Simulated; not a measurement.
## Geometry relaxation of C$_{2}$H$_{4}$F$_{2}$Ge

- system: C$_{2}$H$_{4}$F$_{2}$Ge, SMILES FC=[CH][GeH2][F]
- method: RKS PBE-D4/def2-SVP

Figures and captions count atoms from 1; the log counts them from 0 in places.

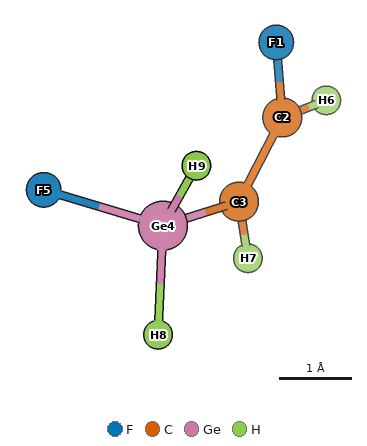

**Figure 1.** The starting structure (ball-and-stick view, seen at a tilt; atoms are numbered from 1 in the order of the input). Sticks mark near contacts. Bond lengths as drawn: C–C 1.34 Å, C–F 1.34 Å, C–Ge 1.94 Å, C–H 1.10 to 1.11 Å, F–Ge 1.77 Å and Ge–H 1.55 Å.

Input
```yaml
crystal:
  periodic: [false, false, false]
  atoms:
    - { symbol: F, position_ang: [0.647855, 1.701263, 1.093464] }
    - { symbol: C, position_ang: [1.32636, 0.802846, 0.361195] }
    - { symbol: C, position_ang: [0.731919, -0.240214, -0.238734] }
    - { symbol: Ge, position_ang: [-1.173191, -0.586838, -0.119218] }
    - { symbol: F, position_ang: [-1.976587, 0.297038, -1.421593] }
    - { symbol: H, position_ang: [2.404696, 1.042583, 0.323394] }
    - { symbol: H, position_ang: [1.380204, -0.91006, -0.825416] }
    - { symbol: H, position_ang: [-1.461332, -2.084954, -0.389354] }
    - { symbol: H, position_ang: [-1.791423, -0.067762, 1.199263] }
basis:
  gaussian: { orbitals: def2-SVP }
hamiltonian:
  xc: pbe
  dispersion: d4
output:
  forces: true
relax:
  f_tol: 0.003
  max_steps: 120
```

Machine: 1 thread of Arm Neoverse V2, 24 GiB of memory available, shared host.

Launch command:
```bash
dft run input.yaml --threads 1 --pin off --max-ram 2560MiB --backend cpu --events-out ev --progress --plain --runs-dir out
```

The program's output
```
The last accepted step is kept in [file] (removed where the run ends without a failure and the disk answers)
Engine: dft, aarch64-unknown-linux-gnu
Functional definition: PBE
  parameter kappa = 0.804
  parameter beta = 0.06672455060314922
  exchange = pbe_x(kappa = kappa, mu = beta*pi^2/3)
  correlation = pbe_c(beta = beta)
1195 factors; their error is unknown
mean field evaluation 1: about -64054.3197 eV, gradient 6.0e1 eV
mean field evaluation 2: about -64037.1715 eV, gradient 1.1e2 eV
mean field evaluation 4: about -64061.6401 eV, gradient 6.7e0 eV
mean field evaluation 8: about -64061.7411 eV, gradient 2.2e-1 eV
mean field evaluation 16: about -64061.6627 eV, gradient 1.2e-3 eV
mean field -64061.66270426 eV, -2354.2226818269 hartree, gradient 4.3e-5 eV, S^2 0.000000; 0 other end points of the search recorded, 0 dependent functions left out
the calculation of the forces begins
reference -64061.66273697 eV, -2354.2226830290 hartree; 33, 33 occupied and 75, 75 virtual orbitals, 1195 factors
relax step   1: F+E_penalty+E_count = -64061.82941707 eV  Δ(F+E_penalty+E_count) = +0.000e0 eV  max|allowed force component| = 1.499e-2 eV/Å  Δτ_max = 0.0000 Å  (28 SCF iters, accepted)
these checks for a lower state are left out or cut short: starts, cluster_reference, orbital_swaps, neighbouring_geometries, increment
1195 factors; their error is unknown
mean field -64061.66272064 eV, -2354.2226824291 hartree, gradient 2.4e-5 eV, S^2 0.000000; 0 other end points of the search recorded, 0 dependent functions left out
the calculation of the forces begins
reference -64061.66275335 eV, -2354.2226836311 hartree; 33, 33 occupied and 75, 75 virtual orbitals, 1195 factors
relax step   2: F+E_penalty+E_count = -64061.82941468 eV  Δ(F+E_penalty+E_count) = +2.384e-6 eV  max|allowed force component| = 2.219e-2 eV/Å  Δτ_max = 0.0029 Å  (22 SCF iters, rejected (line search))
these checks for a lower state are left out or cut short: starts, cluster_reference, orbital_swaps, neighbouring_geometries, increment
1195 factors; their error is unknown
mean field -64061.66273921 eV, -2354.2226831114 hartree, gradient 7.4e-6 eV, S^2 0.000000; 0 other end points of the search recorded, 0 dependent functions left out
the calculation of the forces begins
reference -64061.66277192 eV, -2354.2226843134 hartree; 33, 33 occupied and 75, 75 virtual orbitals, 1195 factors
relax step   3: F+E_penalty+E_count = -64061.82943947 eV  Δ(F+E_penalty+E_count) = -2.240e-5 eV  max|allowed force component| = 5.855e-3 eV/Å  Δτ_max = 0.0014 Å  (23 SCF iters, accepted)
these checks for a lower state are left out or cut short: starts, cluster_reference, orbital_swaps, neighbouring_geometries, increment
1195 factors; their error is unknown
mean field evaluation 32: about -64061.7411 eV, gradient 2.1e-1 eV
mean field -64061.66276731 eV, -2354.2226841440 hartree, gradient 7.9e-6 eV, S^2 0.000000; 0 other end points of the search recorded, 0 dependent functions left out
the calculation of the forces begins
reference -64061.66280002 eV, -2354.2226853462 hartree; 33, 33 occupied and 75, 75 virtual orbitals, 1195 factors
relax step   4: F+E_penalty+E_count = -64061.82944959 eV  Δ(F+E_penalty+E_count) = -1.012e-5 eV  max|allowed force component| = 5.383e-3 eV/Å  Δτ_max = 0.0019 Å  (23 SCF iters, accepted)
these checks for a lower state are left out or cut short: starts, cluster_reference, orbital_swaps, neighbouring_geometries, increment
1195 factors; their error is unknown
mean field -64061.66280703 eV, -2354.2226856037 hartree, gradient 1.7e-5 eV, S^2 0.000000; 0 other end points of the search recorded, 0 dependent functions left out
the calculation of the forces begins
reference -64061.66283974 eV, -2354.2226868060 hartree; 33, 33 occupied and 75, 75 virtual orbitals, 1195 factors
relax step   5: F+E_penalty+E_count = -64061.82945987 eV  Δ(F+E_penalty+E_count) = -1.028e-5 eV  max|allowed force component| = 6.637e-3 eV/Å  Δτ_max = 0.0034 Å  (23 SCF iters, accepted)
these checks for a lower state are left out or cut short: starts, cluster_reference, orbital_swaps, neighbouring_geometries, increment
1195 factors; their error is unknown
mean field -64061.66287230 eV, -2354.2226880023 hartree, gradient 1.3e-5 eV, S^2 0.000000; 0 other end points of the search recorded, 0 dependent functions left out
the calculation of the forces begins
reference -64061.66290502 eV, -2354.2226892047 hartree; 33, 33 occupied and 75, 75 virtual orbitals, 1195 factors
relax step   6: F+E_penalty+E_count = -64061.82947488 eV  Δ(F+E_penalty+E_count) = -1.501e-5 eV  max|allowed force component| = 9.352e-3 eV/Å  Δτ_max = 0.0069 Å  (32 SCF iters, accepted)
these checks for a lower state are left out or cut short: starts, cluster_reference, orbital_swaps, neighbouring_geometries, increment
1195 factors; their error is unknown
mean field -64061.66295580 eV, -2354.2226910709 hartree, gradient 1.3e-5 eV, S^2 0.000000; 0 other end points of the search recorded, 0 dependent functions left out
the calculation of the forces begins
reference -64061.66298853 eV, -2354.2226922738 hartree; 33, 33 occupied and 75, 75 virtual orbitals, 1195 factors
relax step   7: F+E_penalty+E_count = -64061.82949386 eV  Δ(F+E_penalty+E_count) = -1.898e-5 eV  max|allowed force component| = 8.733e-3 eV/Å  Δτ_max = 0.0117 Å  (32 SCF iters, accepted)
these checks for a lower state are left out or cut short: starts, cluster_reference, orbital_swaps, neighbouring_geometries, increment
1195 factors; their error is unknown
mean field evaluation 64: about -64061.6630 eV, gradient 1.3e-5 eV
mean field -64061.66301147 eV, -2354.2226931166 hartree, gradient 1.3e-5 eV, S^2 0.000000; 0 other end points of the search recorded, 0 dependent functions left out
the calculation of the forces begins
reference -64061.66304422 eV, -2354.2226943203 hartree; 33, 33 occupied and 75, 75 virtual orbitals, 1195 factors
relax step   8: F+E_penalty+E_count = -64061.82950434 eV  Δ(F+E_penalty+E_count) = -1.048e-5 eV  max|allowed force component| = 3.070e-3 eV/Å  Δτ_max = 0.0105 Å  (32 SCF iters, accepted)
these checks for a lower state are left out or cut short: starts, cluster_reference, orbital_swaps, neighbouring_geometries, increment
1195 factors; their error is unknown
mean field -64061.66300589 eV, -2354.2226929117 hartree, gradient 1.3e-5 eV, S^2 0.000000; 0 other end points of the search recorded, 0 dependent functions left out
the calculation of the forces begins
reference -64061.66303865 eV, -2354.2226941156 hartree; 33, 33 occupied and 75, 75 virtual orbitals, 1195 factors
relax step   9: F+E_penalty+E_count = -64061.82950134 eV  Δ(F+E_penalty+E_count) = +3.005e-6 eV  max|allowed force component| = 6.020e-3 eV/Å  Δτ_max = 0.0070 Å  (32 SCF iters, rejected (line search))
these checks for a lower state are left out or cut short: starts, cluster_reference, orbital_swaps, neighbouring_geometries, increment
1195 factors; their error is unknown
mean field -64061.66298016 eV, -2354.2226919660 hartree, gradient 1.2e-5 eV, S^2 0.000000; 0 other end points of the search recorded, 0 dependent functions left out
the calculation of the forces begins
reference -64061.66301291 eV, -2354.2226931696 hartree; 33, 33 occupied and 75, 75 virtual orbitals, 1195 factors
relax step  10: F+E_penalty+E_count = -64061.82950367 eV  Δ(F+E_penalty+E_count) = +6.700e-7 eV  max|allowed force component| = 8.842e-3 eV/Å  Δτ_max = 0.0035 Å  (23 SCF iters, rejected (line search))
these checks for a lower state are left out or cut short: starts, cluster_reference, orbital_swaps, neighbouring_geometries, increment
1195 factors; their error is unknown
mean field -64061.66299463 eV, -2354.2226924978 hartree, gradient 8.8e-5 eV, S^2 0.000000; 0 other end points of the search recorded, 0 dependent functions left out
the calculation of the forces begins
reference -64061.66302738 eV, -2354.2226937014 hartree; 33, 33 occupied and 75, 75 virtual orbitals, 1195 factors
relax step  11: F+E_penalty+E_count = -64061.82950922 eV  Δ(F+E_penalty+E_count) = -4.874e-6 eV  max|allowed force component| = 6.444e-4 eV/Å  Δτ_max = 0.0017 Å  (20 SCF iters, accepted)
1195 factors; their error is unknown
mean field evaluation 96: about -64061.6630 eV, gradient 2.4e-2 eV
```

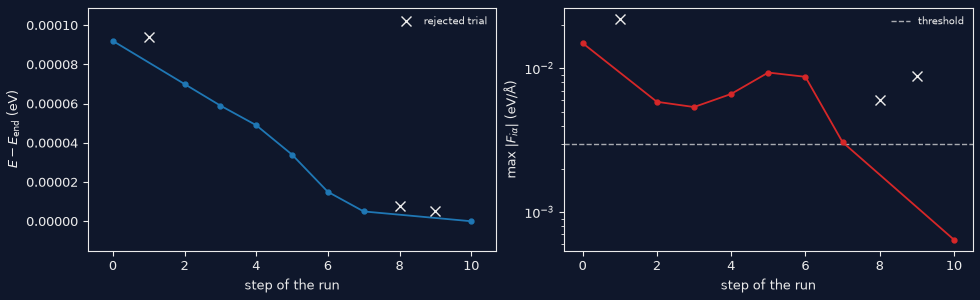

**Figure 2.** Progress of the relaxation, step by step (the first geometry is step 0 here and step 1 in the log).

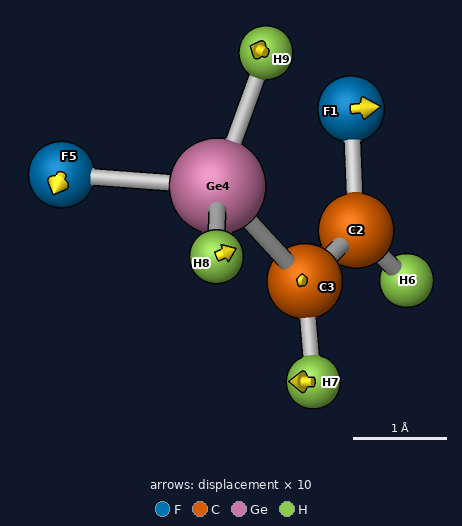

**Figure 3.** The starting structure with the displacements as yellow arrows, magnified 10 times (ball-and-stick view, seen at a tilt). The two geometries are laid on each other by the best rigid fit. Over 10 geometry steps the energy falls by next to nothing (0.0 eV). Largest force component: 0.015 eV/Å at the start, 0.00064 eV/Å at the end. The line search rejected the trial steps at points 1, 8, 9 (counted from 0) and went back. The atom that moves furthest after the best rigid fit is F1 (0.035 Å). Largest moves by element: F 0.035 Å, H 0.032 Å, C 0.012 Å, Ge 0.003 Å. (Atoms are counted from 1 in the order of the input.)

```
mean field -64061.66299463 eV, -2354.2226924978 hartree, gradient 8.8e-5 eV, S^2 0.000000; 1 other end points of the search recorded, 0 dependent functions left out
the calculation of the forces begins
reference -64061.66302738 eV, -2354.2226937014 hartree; 33, 33 occupied and 75, 75 virtual orbitals, 1195 factors
Total energy: -64061.82954197 eV, -2354.2288129996 hartree
Atom 0 at     0.660327     1.686412     1.122622 Å, force    -0.000314    -0.000222    -0.000010 eV/Å
Atom 1 at     1.329079     0.800210     0.367681 Å, force    -0.000299     0.000345     0.000087 eV/Å
Atom 2 at     0.728331    -0.231077    -0.245633 Å, force     0.000644     0.000015    -0.000171 eV/Å
Atom 3 at    -1.175055    -0.584923    -0.120333 Å, force    -0.000239    -0.000182     0.000353 eV/Å
Atom 4 at    -1.979436     0.271288    -1.439863 Å, force     0.000115     0.000110    -0.000051 eV/Å
Atom 5 at     2.407604     1.037461     0.325127 Å, force    -0.000042    -0.000136     0.000060 eV/Å
Atom 6 at     1.371697    -0.890468    -0.848914 Å, force    -0.000192    -0.000179    -0.000179 eV/Å
Atom 7 at    -1.455779    -2.088529    -0.365497 Å, force     0.000030     0.000027    -0.000002 eV/Å
Atom 8 at    -1.798267    -0.046472     1.187812 Å, force     0.000296     0.000221    -0.000089 eV/Å
Dipole moment:     0.470295    -0.241948     0.205401 e Å
```

Trajectory as extended XYZ (Å, eV, eV/Å), 11 frames, from step=1 to step=11
```
9
Properties=species:S:1:pos:R:3:forces:R:3 step=1 energy=-64061.82942
F     0.6479    1.7013    1.0935    0.0113  -0.0091  -0.0055
C     1.3264    0.8028    0.3612   -0.0098   0.0004  -0.0052
C     0.7319   -0.2402   -0.2387    0.0150   0.0114   0.0016
Ge   -1.1732   -0.5868   -0.1192   -0.0102  -0.0008  -0.0078
F    -1.9766    0.2970   -1.4216    0.0075  -0.0077   0.0091
H     2.4047    1.0426    0.3234   -0.0068  -0.0028   0.0036
H     1.3802   -0.9101   -0.8254   -0.0067   0.0048   0.0045
H    -1.4613   -2.0850   -0.3894    0.0007   0.0041   0.0007
H    -1.7914   -0.0678    1.1993   -0.0009  -0.0003  -0.0011
9
Properties=species:S:1:pos:R:3:forces:R:3 step=2 energy=-64061.82942 accepted=F
F     0.6495    1.7012    1.0947    0.0042   0.0006  -0.0087
C     1.3265    0.8041    0.3597   -0.0012  -0.0132   0.0222
C     0.7315   -0.2387   -0.2397    0.0036   0.0070  -0.0029
Ge   -1.1734   -0.5868   -0.1190   -0.0045   0.0012  -0.0084
F    -1.9769    0.2949   -1.4224    0.0021  -0.0025   0.0047
H     2.4055    1.0406    0.3254   -0.0034   0.0044  -0.0078
H     1.3792   -0.9088   -0.8263   -0.0025   0.0018  -0.0005
H    -1.4608   -2.0850   -0.3884    0.0018  -0.0002   0.0018
H    -1.7924   -0.0675    1.1990   -0.0002   0.0008  -0.0004
9
Properties=species:S:1:pos:R:3:forces:R:3 step=3 energy=-64061.82944
F     0.6491    1.7013    1.0942    0.0055  -0.0031  -0.0032
C     1.3265    0.8032    0.3608   -0.0046  -0.0018   0.0037
C     0.7316   -0.2393   -0.2392    0.0055   0.0053   0.0003
Ge   -1.1734   -0.5869   -0.1191   -0.0045   0.0006  -0.0059
F    -1.9766    0.2957   -1.4221    0.0029  -0.0036   0.0043
H     2.4051    1.0416    0.3241   -0.0024  -0.0002  -0.0008
H     1.3794   -0.9092   -0.8260   -0.0028   0.0017   0.0009
H    -1.4609   -2.0850   -0.3887    0.0009   0.0008   0.0010
H    -1.7923   -0.0676    1.1990   -0.0005   0.0003  -0.0004
9
Properties=species:S:1:pos:R:3:forces:R:3 step=4 energy=-64061.82945
F     0.6504    1.7010    1.0955    0.0011   0.0006  -0.0002
C     1.3268    0.8033    0.3611   -0.0010  -0.0008   0.0054
C     0.7313   -0.2384   -0.2395   -0.0015   0.0009  -0.0003
Ge   -1.1737   -0.5867   -0.1192    0.0004   0.0003  -0.0020
F    -1.9769    0.2943   -1.4229   -0.0002  -0.0006   0.0000
H     2.4054    1.0409    0.3243    0.0010   0.0004  -0.0021
H     1.3785   -0.9081   -0.8269    0.0002  -0.0006  -0.0014
H    -1.4600   -2.0852   -0.3877    0.0002  -0.0012   0.0006
H    -1.7933   -0.0671    1.1984   -0.0002   0.0008  -0.0001
9
Properties=species:S:1:pos:R:3:forces:R:3 step=5 energy=-64061.82946
F     0.6523    1.7000    1.0982   -0.0025   0.0029   0.0022
C     1.3272    0.8031    0.3618    0.0017   0.0005   0.0045
C     0.7308   -0.2373   -0.2399   -0.0066  -0.0027  -0.0013
Ge   -1.1740   -0.5866   -0.1194    0.0043  -0.0001   0.0032
F    -1.9774    0.2918   -1.4245   -0.0023   0.0018  -0.0040
H     2.4059    1.0402    0.3242    0.0032   0.0003  -0.0021
H     1.3773   -0.9063   -0.8288    0.0027  -0.0016  -0.0028
H    -1.4590   -2.0856   -0.3858   -0.0004  -0.0019   0.0002
H    -1.7945   -0.0654    1.1972    0.0000   0.0008   0.0000
9
Properties=species:S:1:pos:R:3:forces:R:3 step=6 energy=-64061.82947
F     0.6552    1.6976    1.1039   -0.0051   0.0033   0.0034
C     1.3279    0.8026    0.3633    0.0041   0.0012   0.0018
C     0.7300   -0.2355   -0.2408   -0.0094  -0.0049  -0.0021
Ge   -1.1745   -0.5862   -0.1197    0.0064  -0.0010   0.0076
F    -1.9782    0.2869   -1.4281   -0.0034   0.0035  -0.0064
H     2.4066    1.0392    0.3240    0.0037   0.0000  -0.0011
H     1.3754   -0.9027   -0.8330    0.0039  -0.0012  -0.0028
H    -1.4576   -2.0864   -0.3815   -0.0007  -0.0017   0.0000
H    -1.7963   -0.0616    1.1949    0.0004   0.0007  -0.0003
9
Properties=species:S:1:pos:R:3:forces:R:3 step=7 energy=-64061.82949
F     0.6590    1.6926    1.1139   -0.0049   0.0016   0.0024
C     1.3287    0.8016    0.3658    0.0049   0.0006  -0.0008
C     0.7288   -0.2328   -0.2429   -0.0077  -0.0057  -0.0030
Ge   -1.1751   -0.5857   -0.1202    0.0055   0.0004   0.0087
F    -1.9791    0.2787   -1.4342   -0.0027   0.0025  -0.0056
H     2.4074    1.0379    0.3241    0.0023   0.0004   0.0004
H     1.3728   -0.8964   -0.8408    0.0032   0.0005  -0.0011
H    -1.4560   -2.0879   -0.3737   -0.0008   0.0001   0.0000
H    -1.7980   -0.0542    1.1911    0.0004  -0.0004  -0.0010
9
Properties=species:S:1:pos:R:3:forces:R:3 step=8 energy=-64061.82950
F     0.6614    1.6873    1.1226   -0.0017  -0.0014   0.0003
C     1.3294    0.8004    0.3679    0.0026   0.0007  -0.0031
C     0.7283   -0.2307   -0.2452   -0.0028  -0.0017  -0.0003
Ge   -1.1752   -0.5848   -0.1204   -0.0011  -0.0026   0.0028
F    -1.9798    0.2712   -1.4399    0.0003   0.0013  -0.0008
H     2.4080    1.0370    0.3246    0.0002   0.0006   0.0017
H     1.3713   -0.8906   -0.8484   -0.0002   0.0013   0.0008
H    -1.4553   -2.0885   -0.3659    0.0006   0.0004  -0.0003
H    -1.7996   -0.0476    1.1878    0.0021   0.0013  -0.0012
9
Properties=species:S:1:pos:R:3:forces:R:3 step=9 energy=-64061.82950 accepted=F
F     0.6617    1.6832    1.1281    0.0005  -0.0002  -0.0036
C     1.3291    0.7999    0.3686    0.0009  -0.0060   0.0050
C     0.7276   -0.2297   -0.2470    0.0021   0.0004  -0.0019
Ge   -1.1754   -0.5849   -0.1206    0.0009   0.0040  -0.0007
F    -1.9798    0.2669   -1.4431    0.0001  -0.0021   0.0015
H     2.4077    1.0365    0.3257   -0.0012   0.0025  -0.0012
H     1.3704   -0.8871   -0.8533   -0.0009   0.0021   0.0009
H    -1.4548   -2.0895   -0.3613   -0.0012   0.0024   0.0012
H    -1.7980   -0.0413    1.1858   -0.0013  -0.0031  -0.0012
9
Properties=species:S:1:pos:R:3:forces:R:3 step=10 energy=-64061.82950 accepted=F
F     0.6598    1.6855    1.1235    0.0016  -0.0024   0.0024
C     1.3289    0.7996    0.3685   -0.0022   0.0047  -0.0088
C     0.7283   -0.2312   -0.2459    0.0024  -0.0012   0.0011
Ge   -1.1750   -0.5851   -0.1204   -0.0002   0.0026  -0.0005
F    -1.9791    0.2708   -1.4404    0.0005  -0.0017   0.0011
H     2.4072    1.0378    0.3250   -0.0003  -0.0015   0.0032
H     1.3717   -0.8898   -0.8501   -0.0004   0.0000   0.0015
H    -1.4560   -2.0888   -0.3646   -0.0004   0.0010   0.0002
H    -1.7974   -0.0449    1.1874   -0.0010  -0.0015  -0.0002
9
Properties=species:S:1:pos:R:3:forces:R:3 step=11 energy=-64061.82951
F     0.6603    1.6864    1.1226   -0.0003  -0.0002   0.0000
C     1.3291    0.8002    0.3677   -0.0003   0.0003   0.0001
C     0.7283   -0.2311   -0.2456    0.0006   0.0000  -0.0002
Ge   -1.1751   -0.5849   -0.1203   -0.0002  -0.0002   0.0004
F    -1.9794    0.2713   -1.4399    0.0001   0.0001  -0.0001
H     2.4076    1.0375    0.3251    0.0000  -0.0001   0.0001
H     1.3717   -0.8905   -0.8489   -0.0002  -0.0002  -0.0002
H    -1.4558   -2.0885   -0.3655    0.0000   0.0000   0.0000
H    -1.7983   -0.0465    1.1878    0.0003   0.0002  -0.0001
```

Summary

- outcome: converged
- total energy: −64061.8295 eV
- mean-field energy: −64061.6630 eV
- largest force (length of the vector) at the end: 0.001 eV/Å
- wall time: 41 s
- peak memory: 0.14 GiB
